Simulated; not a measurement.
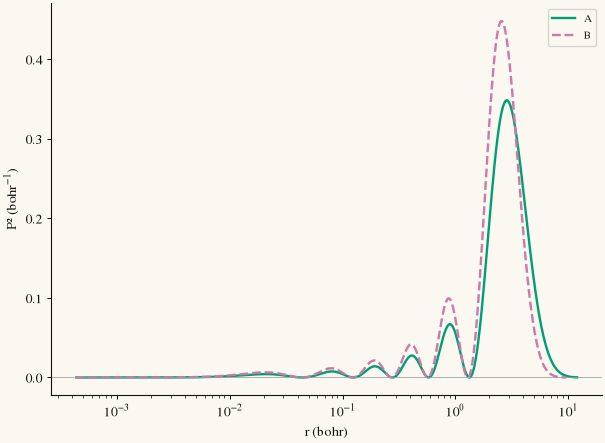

Two nuclei with the same 114 electrons, [Rn] 5f14 6d10 7s2 7p2 (high spin), were computed: Fl; Mc⁺. Theory: scalar-relativistic Kohn-Sham, PBE, spin-polarised, spherical densities, finite nucleus (computed with the in-house radial solver).

The plot shows P² of the 7p up orbital in both runs (large components where relativistic).

### Which curve belongs to which run?

A is Fl (⟨r⟩ = 3.56 bohr, eigenvalue −3.63 eV); B is Mc⁺ (⟨r⟩ = 2.99 bohr, eigenvalue −11.2 eV). The larger nuclear charge pulls the orbital in.

Cost: two timed runs behind this took 0.37 s of wall time each, on one thread (processor not recorded).
